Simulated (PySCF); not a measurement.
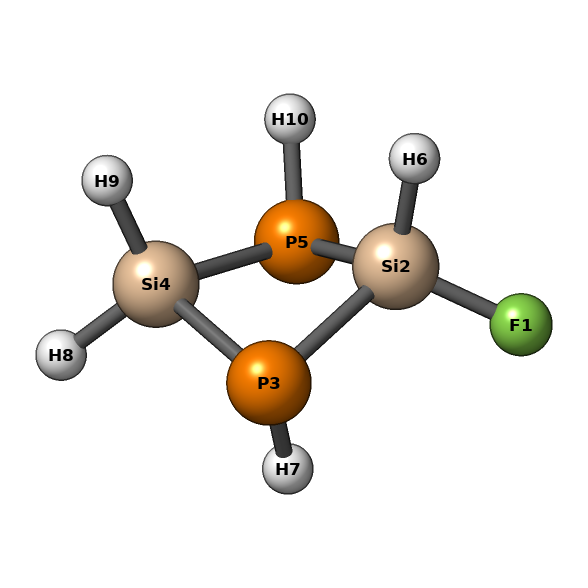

Every bond is drawn as one stick. Computed geometry: PBE0-D3(BJ)/def2-SVP optimisation. No frequency run is at hand to confirm it as a minimum. Level of theory: PBE0/pcSseg-1 (PySCF 2.14.0).

List the Mayer bond orders of F1–Si2, Si2–P3, Si2–P5, Si2–H6, P3–Si4, P3–H7, Si4–P5, Si4–H8, Si4–H9, P5–H10.

```json
{"bond": "F1–Si2", "Mayer order": "0.93", "length (Å)": "1.626"}
{"bond": "Si2–P3", "Mayer order": "0.91", "length (Å)": "2.269"}
{"bond": "Si2–P5", "Mayer order": "0.89", "length (Å)": "2.257"}
{"bond": "Si2–H6", "Mayer order": "0.88", "length (Å)": "1.490"}
{"bond": "P3–Si4", "Mayer order": "0.92", "length (Å)": "2.287"}
{"bond": "P3–H7", "Mayer order": "0.89", "length (Å)": "1.435"}
{"bond": "Si4–P5", "Mayer order": "0.91", "length (Å)": "2.280"}
{"bond": "Si4–H8", "Mayer order": "0.93", "length (Å)": "1.491"}
{"bond": "Si4–H9", "Mayer order": "0.90", "length (Å)": "1.493"}
{"bond": "P5–H10", "Mayer order": "0.90", "length (Å)": "1.428"}
```

Timing: the PBE0/pcSseg-1 NMR shielding run behind this (10 atoms in its input) took 9.3 s of wall time on one thread (processor not recorded).
